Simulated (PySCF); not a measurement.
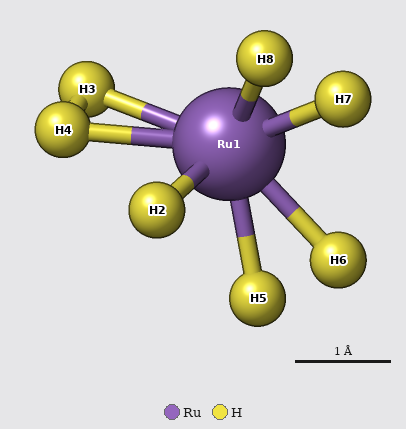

*The structure as given in the input (ball-and-stick view, seen at a tilt; atoms are numbered from 1 in the order of the input). Sticks mark near contacts.*

Frequency calculation of RuH₇

System: RuH₇, multiplicity 2.
Method: UKS-based PBE0, Ru def2-TZVP with ECP28, H def2-TZVP; non-relativistic Hamiltonian with a scalar-relativistic core potential; density fitting (PySCF 2.14.0).

### Input
```python
from pyscf import gto, scf, dft
mol = gto.M(atom='''
Ru    -0.007083    -0.000008    -0.024933
H      0.677810     0.000473     1.350052
H      1.545923     0.000026    -0.968471
H      1.749713     0.000276    -0.148289
H     -0.380829     1.490285     0.621449
H     -1.216522     1.000022     0.565573
H     -1.216162    -1.000166     0.566093
H     -0.380292    -1.490099     0.622224''',
    basis={'Ru': 'def2-TZVP', 'H': 'def2-TZVP'},
    ecp={'Ru': 'def2-TZVP'},
    charge=0, spin=1)
mf = dft.UKS(mol, xc='PBE0')
mf.grids.atom_grid = (75, 302)
aux = {'Ru': 'def2-universal-JKFIT', 'H': 'def2-universal-JKFIT'}
mf = mf.density_fit(auxbasis=aux)
mf.conv_tol = 1e-09
mf.diis_space = 10
mf.max_cycle = 60
mf.verbose = 4
mf.kernel()
```

The script is an equivalent of the set-up of the self-consistent field. The run itself was carried out by a driver, which started from the orbitals of the step before it where there was one and computed the further properties.

Machine: 4 threads of AMD EPYC (Zen 5), 32 GiB of memory available, shared host.

Command:
```bash
OMP_NUM_THREADS=4 python axn.py task.json out
```

### The program's output
```
init E= -98.9814477532657
  alpha nocc = 12  HOMO = -0.216028668950842  LUMO = -0.0601894968281789
  beta  nocc = 11  HOMO = -0.250013222501664  LUMO = -0.0803932848286246
  HOMO = -0.216028668951  LUMO = -0.0803932848286  gap/eV = 3.69083
cycle= 1 E= -98.9814477532591  delta_E= 6.54e-12  |g|= 5.12e-06  |ddm|= 4.74e-06
  alpha nocc = 12  HOMO = -0.216026789354144  LUMO = -0.0601883985620688
  beta  nocc = 11  HOMO = -0.25001085027932  LUMO = -0.0803915045528982
  HOMO = -0.216026789354  LUMO = -0.0803915045529  gap/eV = 3.69082
Extra cycle  E= -98.981447753193  delta_E= 6.62e-11  |g|= 1.41e-05  |ddm|= 1.21e-05
converged SCF energy = -98.981447753193  <S^2> = 0.75524514  2S+1 = 2.0052383
```

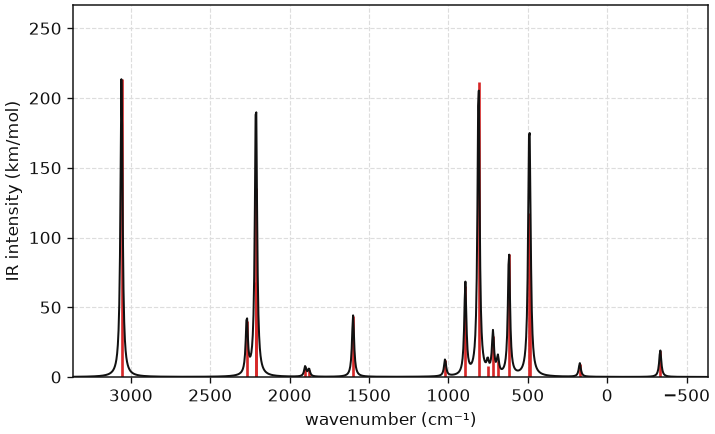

*Harmonic infrared spectrum, unscaled: sticks (degenerate modes added up, dark ones marked on the axis) with a Lorentzian envelope of 16 cm⁻¹ full width, scaled to the tallest stick; imaginary modes are drawn at negative wavenumbers.*

18 modes from 334i to 3058 cm⁻¹, 1 imaginary beyond 8i (334i cm⁻¹): a first-order saddle point, if the geometry is stationary. The strongest line is at 3058 cm⁻¹ (213 km/mol).

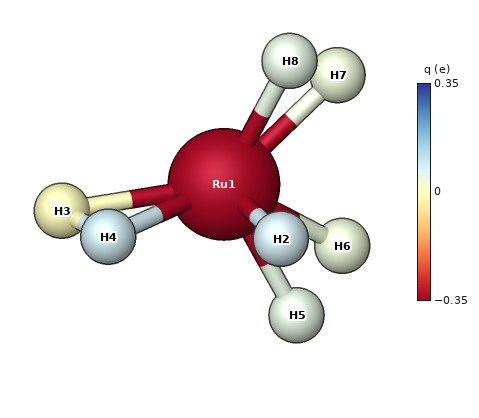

*Mulliken charges, as the colour of each atom (ball-and-stick view, seen at a tilt; atoms are numbered from 1 in the order of the input).*

By element: Ru −0.33 and H 0.00 to +0.09 e.

### Key numbers

```csv
quantity,value
outcome,converged
total energy,−98.981448 hartree
⟨S²⟩,0.755
zero-point energy,0.049627 hartree
dipole moment,1.26 D
"wavenumbers, lowest and highest",334i and 3058 cm⁻¹
wall time,87 s (CPU time 6 min)
peak memory,1.6 GiB
```
